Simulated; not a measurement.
```xyz
6

B     0.0735   -0.0424    0.1520
H     0.0524   -0.6842    1.1911
F     1.1843    0.6083   -0.1893
N    -1.0373    0.0218   -0.6802
H    -1.9123   -0.4577   -0.4652
H    -1.0386    0.5541   -1.5546
```

These are results of RKS LDA/def2-SVP, not measurements.

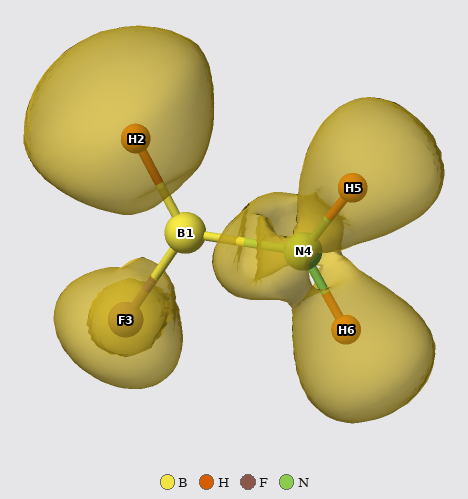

BFH3N. Isosurface of the ELF at 0.8 (yellow), seen at a tilt. Only the valence region is drawn (cores and ρ < 0.01 e/Å³ removed).

Where are the electrons localised?

The ELF exceeds this value in one region around a hydrogen nucleus, one region on F in which the atom's valence shell and bonds are merged and one joined region spread over several atoms (H, N), in which their bonds and any lone pairs are merged.

Values along some short contacts:
B–F (1.33 Å): the ELF peaks at about 0.85 between the atoms: a shared but strongly polarised pair. B–N (1.39 Å): the ELF peaks at about 0.95 between the atoms: a polar covalent bond.

The LDA/def2-SVP relaxation behind this (6 atoms in its input) needed 11 s on one thread of Arm Neoverse V2, with a peak memory of 0.12 GiB. The host was shared, and the program was a development build.
